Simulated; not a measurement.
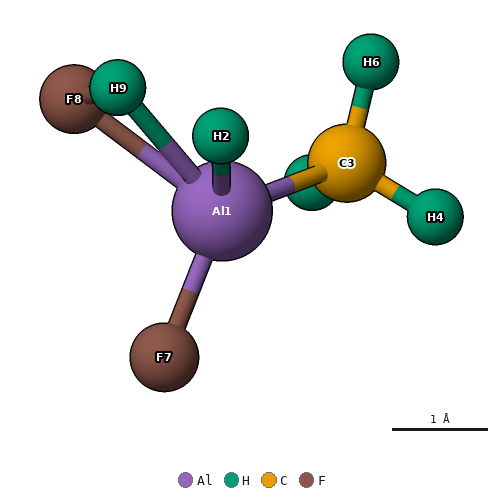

Figure 1. The starting structure (ball-and-stick view, seen at a tilt; atoms are numbered from 1 in the order of the input). Sticks mark near contacts.

Run report: CH₅AlF₂, molecular dynamics (part 1 of 3)

System: CH₅AlF₂.
Method: RKS B3LYP-D4/6-31G*.

It belongs to a series of runs on one base structure; here: dynamics from the highest image of the converged band. Figures and captions count atoms from 1; the log counts them from 0 in places.

**The program's output**
```
Engine: dft, aarch64-unknown-linux-gnu
Functional definition: B3LYP
  parameter a0 = 0.2
  parameter ax = 0.72
  parameter ac = 0.81
  exchange = (1 - a0 - ax)*slater_x + ax*b88_x + a0*exact_x
  correlation = (1 - ac)*vwn_rpa_c + ac*lyp_c
774 factors; integrals over basis functions are off by at most 4.3e-4 eV
mean field evaluation 1: about -13144.4512 eV, gradient 6.0e1 eV
mean field evaluation 2: about -13137.9217 eV, gradient 8.4e1 eV
mean field evaluation 4: about -13151.4519 eV, gradient 3.2e0 eV
mean field evaluation 8: about -13151.4828 eV, gradient 1.7e-1 eV
mean field -13151.48285247 eV, -483.3080804330 hartree, gradient 1.5e-5 eV, S^2 0.000000; 0 other end points of the search recorded, 0 dependent functions left out
the calculation of the forces begins
reference -13151.48311285 eV, -483.3080900017 hartree; 21, 21 occupied and 53, 53 virtual orbitals, 774 factors
md step     0: t =     0.00 fs  T =   300.0 K  F+E_penalty+E_count = -13151.67622590 eV  E_kin = 0.271446 eV  conserved = -13151.40477990 eV  (24 SCF iters)
these checks for a lower state are left out or cut short: starts, cluster_reference, orbital_swaps, neighbouring_geometries, increment
774 factors; integrals over basis functions are off by at most 4.4e-4 eV
mean field evaluation 16: about -13151.4684 eV, gradient 6.6e-1 eV
mean field -13151.47895158 eV, -483.3079370780 hartree, gradient 4.3e-5 eV, S^2 0.000000; 0 other end points of the search recorded, 0 dependent functions left out
the calculation of the forces begins
reference -13151.47921183 eV, -483.3079466419 hartree; 21, 21 occupied and 53, 53 virtual orbitals, 774 factors
md step     1: t =     0.50 fs  T =   295.9 K  F+E_penalty+E_count = -13151.67247538 eV  E_kin = 0.267740 eV  conserved = -13151.40473514 eV  (24 SCF iters, 3 dispersion substeps)
[... from here on the SCF iterations and repeated set-up lines of each step are left out, up to the last step ...]
md step     2: t =     1.00 fs  T =   284.3 K  F+E_penalty+E_count = -13151.66178926 eV  E_kin = 0.257207 eV  conserved = -13151.40458216 eV  (24 SCF iters, 3 dispersion substeps)
md step     3: t =     1.50 fs  T =   267.7 K  F+E_penalty+E_count = -13151.64660589 eV  E_kin = 0.242244 eV  conserved = -13151.40436143 eV  (26 SCF iters, 3 dispersion substeps)
md step     4: t =     2.00 fs  T =   250.0 K  F+E_penalty+E_count = -13151.63038386 eV  E_kin = 0.226235 eV  conserved = -13151.40414888 eV  (22 SCF iters, 3 dispersion substeps)
md step     5: t =     2.50 fs  T =   234.7 K  F+E_penalty+E_count = -13151.61642547 eV  E_kin = 0.212401 eV  conserved = -13151.40402491 eV  (22 SCF iters, 3 dispersion substeps)
md step     6: t =     3.00 fs  T =   223.9 K  F+E_penalty+E_count = -13151.60665398 eV  E_kin = 0.202622 eV  conserved = -13151.40403196 eV  (22 SCF iters, 3 dispersion substeps)
md step     7: t =     3.50 fs  T =   217.5 K  F+E_penalty+E_count = -13151.60097048 eV  E_kin = 0.196820 eV  conserved = -13151.40415077 eV  (22 SCF iters, 3 dispersion substeps)
md step     8: t =     4.00 fs  T =   213.6 K  F+E_penalty+E_count = -13151.59754189 eV  E_kin = 0.193229 eV  conserved = -13151.40431305 eV  (22 SCF iters, 3 dispersion substeps)
md step     9: t =     4.50 fs  T =   209.3 K  F+E_penalty+E_count = -13151.59383121 eV  E_kin = 0.189390 eV  conserved = -13151.40444102 eV  (22 SCF iters, 3 dispersion substeps)
md step    10: t =     5.00 fs  T =   202.6 K  F+E_penalty+E_count = -13151.58778724 eV  E_kin = 0.183302 eV  conserved = -13151.40448555 eV  (25 SCF iters, 3 dispersion substeps)
md step    11: t =     5.50 fs  T =   192.5 K  F+E_penalty+E_count = -13151.57863178 eV  E_kin = 0.174194 eV  conserved = -13151.40443784 eV  (25 SCF iters, 3 dispersion substeps)
md step    12: t =     6.00 fs  T =   179.8 K  F+E_penalty+E_count = -13151.56702495 eV  E_kin = 0.162703 eV  conserved = -13151.40432242 eV  (25 SCF iters, 3 dispersion substeps)
md step    13: t =     6.50 fs  T =   166.4 K  F+E_penalty+E_count = -13151.55471099 eV  E_kin = 0.150532 eV  conserved = -13151.40417909 eV  (22 SCF iters, 3 dispersion substeps)
md step    14: t =     7.00 fs  T =   154.6 K  F+E_penalty+E_count = -13151.54390567 eV  E_kin = 0.139858 eV  conserved = -13151.40404758 eV  (22 SCF iters, 3 dispersion substeps)
md step    15: t =     7.50 fs  T =   146.7 K  F+E_penalty+E_count = -13151.53666427 eV  E_kin = 0.132705 eV  conserved = -13151.40395937 eV  (22 SCF iters, 3 dispersion substeps)
md step    16: t =     8.00 fs  T =   144.2 K  F+E_penalty+E_count = -13151.53437471 eV  E_kin = 0.130441 eV  conserved = -13151.40393357 eV  (22 SCF iters, 3 dispersion substeps)
md step    17: t =     8.50 fs  T =   147.5 K  F+E_penalty+E_count = -13151.53744213 eV  E_kin = 0.133465 eV  conserved = -13151.40397679 eV  (22 SCF iters, 3 dispersion substeps)
md step    18: t =     9.00 fs  T =   155.9 K  F+E_penalty+E_count = -13151.54518151 eV  E_kin = 0.141099 eV  conserved = -13151.40408223 eV  (23 SCF iters, 3 dispersion substeps)
md step    19: t =     9.50 fs  T =   167.7 K  F+E_penalty+E_count = -13151.55592707 eV  E_kin = 0.151697 eV  conserved = -13151.40423035 eV  (25 SCF iters, 3 dispersion substeps)
md step    20: t =    10.00 fs  T =   180.1 K  F+E_penalty+E_count = -13151.56735805 eV  E_kin = 0.162970 eV  conserved = -13151.40438853 eV  (25 SCF iters, 3 dispersion substeps)
md step    21: t =    10.50 fs  T =   190.7 K  F+E_penalty+E_count = -13151.57702841 eV  E_kin = 0.172514 eV  conserved = -13151.40451438 eV  (25 SCF iters, 3 dispersion substeps)
md step    22: t =    11.00 fs  T =   197.2 K  F+E_penalty+E_count = -13151.58303416 eV  E_kin = 0.178468 eV  conserved = -13151.40456605 eV  (25 SCF iters, 3 dispersion substeps)
md step    23: t =    11.50 fs  T =   199.1 K  F+E_penalty+E_count = -13151.58465756 eV  E_kin = 0.180140 eV  conserved = -13151.40451800 eV  (25 SCF iters, 3 dispersion substeps)
md step    24: t =    12.00 fs  T =   197.1 K  F+E_penalty+E_count = -13151.58273819 eV  E_kin = 0.178359 eV  conserved = -13151.40437907 eV  (25 SCF iters, 3 dispersion substeps)
md step    25: t =    12.50 fs  T =   193.7 K  F+E_penalty+E_count = -13151.57950773 eV  E_kin = 0.175308 eV  conserved = -13151.40419940 eV  (26 SCF iters, 3 dispersion substeps)
md step    26: t =    13.00 fs  T =   192.0 K  F+E_penalty+E_count = -13151.57779980 eV  E_kin = 0.173745 eV  conserved = -13151.40405496 eV  (26 SCF iters, 3 dispersion substeps)
md step    27: t =    13.50 fs  T =   194.4 K  F+E_penalty+E_count = -13151.57988693 eV  E_kin = 0.175876 eV  conserved = -13151.40401070 eV  (25 SCF iters, 3 dispersion substeps)
md step    28: t =    14.00 fs  T =   201.6 K  F+E_penalty+E_count = -13151.58650293 eV  E_kin = 0.182421 eV  conserved = -13151.40408203 eV  (25 SCF iters, 3 dispersion substeps)
md step    29: t =    14.50 fs  T =   212.6 K  F+E_penalty+E_count = -13151.59659817 eV  E_kin = 0.192370 eV  conserved = -13151.40422844 eV  (25 SCF iters, 3 dispersion substeps)
md step    30: t =    15.00 fs  T =   225.0 K  F+E_penalty+E_count = -13151.60794963 eV  E_kin = 0.203572 eV  conserved = -13151.40437747 eV  (25 SCF iters, 3 dispersion substeps)
md step    31: t =    15.50 fs  T =   236.3 K  F+E_penalty+E_count = -13151.61825803 eV  E_kin = 0.213793 eV  conserved = -13151.40446501 eV  (24 SCF iters, 3 dispersion substeps)
md step    32: t =    16.00 fs  T =   245.0 K  F+E_penalty+E_count = -13151.62614394 eV  E_kin = 0.221683 eV  conserved = -13151.40446076 eV  (24 SCF iters, 3 dispersion substeps)
md step    33: t =    16.50 fs  T =   251.2 K  F+E_penalty+E_count = -13151.63164199 eV  E_kin = 0.227270 eV  conserved = -13151.40437153 eV  (24 SCF iters, 3 dispersion substeps)
md step    34: t =    17.00 fs  T =   256.3 K  F+E_penalty+E_count = -13151.63612820 eV  E_kin = 0.231901 eV  conserved = -13151.40422755 eV  (25 SCF iters, 3 dispersion substeps)
md step    35: t =    17.50 fs  T =   262.8 K  F+E_penalty+E_count = -13151.64186311 eV  E_kin = 0.237796 eV  conserved = -13151.40406730 eV  (25 SCF iters, 3 dispersion substeps)
md step    36: t =    18.00 fs  T =   273.5 K  F+E_penalty+E_count = -13151.65138787 eV  E_kin = 0.247461 eV  conserved = -13151.40392687 eV  (25 SCF iters, 3 dispersion substeps)
md step    37: t =    18.50 fs  T =   290.8 K  F+E_penalty+E_count = -13151.66695112 eV  E_kin = 0.263117 eV  conserved = -13151.40383402 eV  (26 SCF iters, 3 dispersion substeps)
md step    38: t =    19.00 fs  T =   316.4 K  F+E_penalty+E_count = -13151.69006155 eV  E_kin = 0.286254 eV  conserved = -13151.40380714 eV  (26 SCF iters, 3 dispersion substeps)
md step    39: t =    19.50 fs  T =   350.7 K  F+E_penalty+E_count = -13151.72119894 eV  E_kin = 0.317346 eV  conserved = -13151.40385341 eV  (25 SCF iters, 3 dispersion substeps)
md step    40: t =    20.00 fs  T =   393.2 K  F+E_penalty+E_count = -13151.75970514 eV  E_kin = 0.355736 eV  conserved = -13151.40396874 eV  (24 SCF iters, 3 dispersion substeps)
md step    41: t =    20.50 fs  T =   441.8 K  F+E_penalty+E_count = -13151.80387308 eV  E_kin = 0.399738 eV  conserved = -13151.40413485 eV  (25 SCF iters, 3 dispersion substeps)
md step    42: t =    21.00 fs  T =   494.0 K  F+E_penalty+E_count = -13151.85126587 eV  E_kin = 0.446949 eV  conserved = -13151.40431717 eV  (25 SCF iters, 3 dispersion substeps)
md step    43: t =    21.50 fs  T =   546.9 K  F+E_penalty+E_count = -13151.89927993 eV  E_kin = 0.494812 eV  conserved = -13151.40446758 eV  (25 SCF iters, 3 dispersion substeps)
md step    44: t =    22.00 fs  T =   598.3 K  F+E_penalty+E_count = -13151.94589562 eV  E_kin = 0.541360 eV  conserved = -13151.40453543 eV  (24 SCF iters, 3 dispersion substeps)
md step    45: t =    22.50 fs  T =   647.6 K  F+E_penalty+E_count = -13151.99042983 eV  E_kin = 0.585941 eV  conserved = -13151.40448906 eV  (24 SCF iters, 3 dispersion substeps)
md step    46: t =    23.00 fs  T =   695.8 K  F+E_penalty+E_count = -13152.03395896 eV  E_kin = 0.629618 eV  conserved = -13151.40434081 eV  (24 SCF iters, 3 dispersion substeps)
md step    47: t =    23.50 fs  T =   745.9 K  F+E_penalty+E_count = -13152.07904277 eV  E_kin = 0.674882 eV  conserved = -13151.40416116 eV  (24 SCF iters, 3 dispersion substeps)
md step    48: t =    24.00 fs  T =   800.8 K  F+E_penalty+E_count = -13152.12859170 eV  E_kin = 0.724536 eV  conserved = -13151.40405532 eV  (24 SCF iters, 3 dispersion substeps)
md step    49: t =    24.50 fs  T =   862.2 K  F+E_penalty+E_count = -13152.18425069 eV  E_kin = 0.780145 eV  conserved = -13151.40410600 eV  (24 SCF iters, 3 dispersion substeps)
md step    50: t =    25.00 fs  T =   929.3 K  F+E_penalty+E_count = -13152.24517359 eV  E_kin = 0.840860 eV  conserved = -13151.40431406 eV  (24 SCF iters, 3 dispersion substeps)
md step    51: t =    25.50 fs  T =   998.5 K  F+E_penalty+E_count = -13152.30803889 eV  E_kin = 0.903447 eV  conserved = -13151.40459155 eV  (24 SCF iters, 3 dispersion substeps)
md step    52: t =    26.00 fs  T =  1065.0 K  F+E_penalty+E_count = -13152.36840779 eV  E_kin = 0.963593 eV  conserved = -13151.40481499 eV  (24 SCF iters, 3 dispersion substeps)
md step    53: t =    26.50 fs  T =  1124.8 K  F+E_penalty+E_count = -13152.42263266 eV  E_kin = 1.017735 eV  conserved = -13151.40489736 eV  (24 SCF iters, 3 dispersion substeps)
md step    54: t =    27.00 fs  T =  1176.4 K  F+E_penalty+E_count = -13152.46923540 eV  E_kin = 1.064408 eV  conserved = -13151.40482745 eV  (24 SCF iters, 3 dispersion substeps)
md step    55: t =    27.50 fs  T =  1220.7 K  F+E_penalty+E_count = -13152.50915188 eV  E_kin = 1.104494 eV  conserved = -13151.40465821 eV  (24 SCF iters, 3 dispersion substeps)
md step    56: t =    28.00 fs  T =  1260.5 K  F+E_penalty+E_count = -13152.54496186 eV  E_kin = 1.140490 eV  conserved = -13151.40447233 eV  (24 SCF iters, 3 dispersion substeps)
md step    57: t =    28.50 fs  T =  1298.9 K  F+E_penalty+E_count = -13152.57961557 eV  E_kin = 1.175270 eV  conserved = -13151.40434570 eV  (24 SCF iters, 3 dispersion substeps)
md step    58: t =    29.00 fs  T =  1338.2 K  F+E_penalty+E_count = -13152.61518933 eV  E_kin = 1.210866 eV  conserved = -13151.40432324 eV  (24 SCF iters, 3 dispersion substeps)
md step    59: t =    29.50 fs  T =  1378.9 K  F+E_penalty+E_count = -13152.65206309 eV  E_kin = 1.247657 eV  conserved = -13151.40440642 eV  (24 SCF iters, 3 dispersion substeps)
md step    60: t =    30.00 fs  T =  1419.4 K  F+E_penalty+E_count = -13152.68882587 eV  E_kin = 1.284273 eV  conserved = -13151.40455253 eV  (26 SCF iters, 3 dispersion substeps)
md step    61: t =    30.50 fs  T =  1457.0 K  F+E_penalty+E_count = -13152.72301347 eV  E_kin = 1.318320 eV  conserved = -13151.40469299 eV  (24 SCF iters, 3 dispersion substeps)
md step    62: t =    31.00 fs  T =  1489.3 K  F+E_penalty+E_count = -13152.75229691 eV  E_kin = 1.347522 eV  conserved = -13151.40477468 eV  (24 SCF iters, 3 dispersion substeps)
md step    63: t =    31.50 fs  T =  1514.7 K  F+E_penalty+E_count = -13152.77534992 eV  E_kin = 1.370551 eV  conserved = -13151.40479890 eV  (24 SCF iters, 3 dispersion substeps)
md step    64: t =    32.00 fs  T =  1532.9 K  F+E_penalty+E_count = -13152.79180381 eV  E_kin = 1.386983 eV  conserved = -13151.40482039 eV  (24 SCF iters, 3 dispersion substeps)
md step    65: t =    32.50 fs  T =  1543.4 K  F+E_penalty+E_count = -13152.80141921 eV  E_kin = 1.396536 eV  conserved = -13151.40488332 eV  (24 SCF iters, 3 dispersion substeps)
md step    66: t =    33.00 fs  T =  1545.6 K  F+E_penalty+E_count = -13152.80342549 eV  E_kin = 1.398465 eV  conserved = -13151.40496066 eV  (24 SCF iters, 3 dispersion substeps)
md step    67: t =    33.50 fs  T =  1538.4 K  F+E_penalty+E_count = -13152.79690305 eV  E_kin = 1.391932 eV  conserved = -13151.40497070 eV  (24 SCF iters, 3 dispersion substeps)
md step    68: t =    34.00 fs  T =  1521.9 K  F+E_penalty+E_count = -13152.78195001 eV  E_kin = 1.377087 eV  conserved = -13151.40486271 eV  (24 SCF iters, 3 dispersion substeps)
md step    69: t =    34.50 fs  T =  1498.4 K  F+E_penalty+E_count = -13152.76041608 eV  E_kin = 1.355745 eV  conserved = -13151.40467096 eV  (24 SCF iters, 3 dispersion substeps)
md step    70: t =    35.00 fs  T =  1470.9 K  F+E_penalty+E_count = -13152.73539861 eV  E_kin = 1.330911 eV  conserved = -13151.40448716 eV  (24 SCF iters, 3 dispersion substeps)
md step    71: t =    35.50 fs  T =  1442.8 K  F+E_penalty+E_count = -13152.70987208 eV  E_kin = 1.305482 eV  conserved = -13151.40439018 eV  (24 SCF iters, 3 dispersion substeps)
md step    72: t =    36.00 fs  T =  1415.8 K  F+E_penalty+E_count = -13152.68546894 eV  E_kin = 1.281067 eV  conserved = -13151.40440179 eV  (24 SCF iters, 3 dispersion substeps)
md step    73: t =    36.50 fs  T =  1389.9 K  F+E_penalty+E_count = -13152.66210963 eV  E_kin = 1.257621 eV  conserved = -13151.40448815 eV  (24 SCF iters, 3 dispersion substeps)
md step    74: t =    37.00 fs  T =  1363.7 K  F+E_penalty+E_count = -13152.63850076 eV  E_kin = 1.233916 eV  conserved = -13151.40458438 eV  (25 SCF iters, 3 dispersion substeps)
md step    75: t =    37.50 fs  T =  1335.6 K  F+E_penalty+E_count = -13152.61314064 eV  E_kin = 1.208521 eV  conserved = -13151.40462000 eV  (25 SCF iters, 3 dispersion substeps)
md step    76: t =    38.00 fs  T =  1305.1 K  F+E_penalty+E_count = -13152.58545501 eV  E_kin = 1.180919 eV  conserved = -13151.40453627 eV  (25 SCF iters, 3 dispersion substeps)
md step    77: t =    38.50 fs  T =  1273.6 K  F+E_penalty+E_count = -13152.55673406 eV  E_kin = 1.152420 eV  conserved = -13151.40431395 eV  (25 SCF iters, 3 dispersion substeps)
md step    78: t =    39.00 fs  T =  1244.9 K  F+E_penalty+E_count = -13152.53040976 eV  E_kin = 1.126403 eV  conserved = -13151.40400706 eV  (25 SCF iters, 3 dispersion substeps)
md step    79: t =    39.50 fs  T =  1224.0 K  F+E_penalty+E_count = -13152.51119444 eV  E_kin = 1.107455 eV  conserved = -13151.40373953 eV  (23 SCF iters, 3 dispersion substeps)
md step    80: t =    40.00 fs  T =  1215.2 K  F+E_penalty+E_count = -13152.50318196 eV  E_kin = 1.099547 eV  conserved = -13151.40363528 eV  (23 SCF iters, 3 dispersion substeps)
md step    81: t =    40.50 fs  T =  1220.4 K  F+E_penalty+E_count = -13152.50798946 eV  E_kin = 1.104264 eV  conserved = -13151.40372499 eV  (22 SCF iters, 3 dispersion substeps)
md step    82: t =    41.00 fs  T =  1238.2 K  F+E_penalty+E_count = -13152.52428711 eV  E_kin = 1.120358 eV  conserved = -13151.40392923 eV  (25 SCF iters, 3 dispersion substeps)
md step    83: t =    41.50 fs  T =  1265.3 K  F+E_penalty+E_count = -13152.54896131 eV  E_kin = 1.144826 eV  conserved = -13151.40413542 eV  (24 SCF iters, 3 dispersion substeps)
md step    84: t =    42.00 fs  T =  1298.1 K  F+E_penalty+E_count = -13152.57881487 eV  E_kin = 1.174536 eV  conserved = -13151.40427891 eV  (25 SCF iters, 3 dispersion substeps)
md step    85: t =    42.50 fs  T =  1334.2 K  F+E_penalty+E_count = -13152.61159563 eV  E_kin = 1.207237 eV  conserved = -13151.40435846 eV  (25 SCF iters, 3 dispersion substeps)
md step    86: t =    43.00 fs  T =  1372.3 K  F+E_penalty+E_count = -13152.64606189 eV  E_kin = 1.241659 eV  conserved = -13151.40440308 eV  (25 SCF iters, 3 dispersion substeps)
md step    87: t =    43.50 fs  T =  1411.4 K  F+E_penalty+E_count = -13152.68153783 eV  E_kin = 1.277097 eV  conserved = -13151.40444082 eV  (25 SCF iters, 3 dispersion substeps)
md step    88: t =    44.00 fs  T =  1451.1 K  F+E_penalty+E_count = -13152.71745231 eV  E_kin = 1.312965 eV  conserved = -13151.40448778 eV  (25 SCF iters, 3 dispersion substeps)
md step    89: t =    44.50 fs  T =  1490.4 K  F+E_penalty+E_count = -13152.75305495 eV  E_kin = 1.348505 eV  conserved = -13151.40455023 eV  (24 SCF iters, 3 dispersion substeps)
md step    90: t =    45.00 fs  T =  1528.1 K  F+E_penalty+E_count = -13152.78731216 eV  E_kin = 1.382690 eV  conserved = -13151.40462228 eV  (25 SCF iters, 3 dispersion substeps)
md step    91: t =    45.50 fs  T =  1563.1 K  F+E_penalty+E_count = -13152.81902466 eV  E_kin = 1.414344 eV  conserved = -13151.40468053 eV  (24 SCF iters, 3 dispersion substeps)
md step    92: t =    46.00 fs  T =  1594.3 K  F+E_penalty+E_count = -13152.84720893 eV  E_kin = 1.442512 eV  conserved = -13151.40469669 eV  (25 SCF iters, 3 dispersion substeps)
md step    93: t =    46.50 fs  T =  1621.2 K  F+E_penalty+E_count = -13152.87152022 eV  E_kin = 1.466850 eV  conserved = -13151.40467025 eV  (24 SCF iters, 3 dispersion substeps)
md step    94: t =    47.00 fs  T =  1644.0 K  F+E_penalty+E_count = -13152.89221585 eV  E_kin = 1.487564 eV  conserved = -13151.40465154 eV  (24 SCF iters, 3 dispersion substeps)
md step    95: t =    47.50 fs  T =  1663.0 K  F+E_penalty+E_count = -13152.90939990 eV  E_kin = 1.504700 eV  conserved = -13151.40470015 eV  (24 SCF iters, 3 dispersion substeps)
md step    96: t =    48.00 fs  T =  1677.0 K  F+E_penalty+E_count = -13152.92217512 eV  E_kin = 1.517364 eV  conserved = -13151.40481124 eV  (24 SCF iters, 3 dispersion substeps)
md step    97: t =    48.50 fs  T =  1684.1 K  F+E_penalty+E_count = -13152.92875236 eV  E_kin = 1.523851 eV  conserved = -13151.40490102 eV  (24 SCF iters, 3 dispersion substeps)
md step    98: t =    49.00 fs  T =  1683.0 K  F+E_penalty+E_count = -13152.92770506 eV  E_kin = 1.522826 eV  conserved = -13151.40487913 eV  (24 SCF iters, 3 dispersion substeps)
md step    99: t =    49.50 fs  T =  1673.9 K  F+E_penalty+E_count = -13152.91932696 eV  E_kin = 1.514602 eV  conserved = -13151.40472502 eV  (24 SCF iters, 3 dispersion substeps)
md step   100: t =    50.00 fs  T =  1659.4 K  F+E_penalty+E_count = -13152.90596325 eV  E_kin = 1.501467 eV  conserved = -13151.40449643 eV  (24 SCF iters, 3 dispersion substeps)
md step   101: t =    50.50 fs  T =  1643.3 K  F+E_penalty+E_count = -13152.89114280 eV  E_kin = 1.486857 eV  conserved = -13151.40428558 eV  (24 SCF iters, 3 dispersion substeps)
md step   102: t =    51.00 fs  T =  1629.0 K  F+E_penalty+E_count = -13152.87814703 eV  E_kin = 1.473977 eV  conserved = -13151.40417033 eV  (24 SCF iters, 3 dispersion substeps)
md step   103: t =    51.50 fs  T =  1618.6 K  F+E_penalty+E_count = -13152.86876823 eV  E_kin = 1.464581 eV  conserved = -13151.40418761 eV  (24 SCF iters, 3 dispersion substeps)
md step   104: t =    52.00 fs  T =  1611.8 K  F+E_penalty+E_count = -13152.86272171 eV  E_kin = 1.458400 eV  conserved = -13151.40432181 eV  (25 SCF iters, 3 dispersion substeps)
md step   105: t =    52.50 fs  T =  1606.3 K  F+E_penalty+E_count = -13152.85790325 eV  E_kin = 1.453397 eV  conserved = -13151.40450632 eV  (25 SCF iters, 3 dispersion substeps)
md step   106: t =    53.00 fs  T =  1599.0 K  F+E_penalty+E_count = -13152.85145230 eV  E_kin = 1.446808 eV  conserved = -13151.40464399 eV  (25 SCF iters, 3 dispersion substeps)
md step   107: t =    53.50 fs  T =  1587.7 K  F+E_penalty+E_count = -13152.84127058 eV  E_kin = 1.436619 eV  conserved = -13151.40465139 eV  (26 SCF iters, 3 dispersion substeps)
```

The B3LYP-D4/6-31G* dynamics run behind this (9 atoms in its input) needed 8.6 min of wall time on one thread of Arm Neoverse V1, with a peak memory of 0.14 GiB. Command: `dft run input.yaml --threads 1 --pin off --max-ram 2048MiB --backend cpu --events-out ev --progress --plain --runs-dir out`. The host was shared with other jobs. The program was a development build.
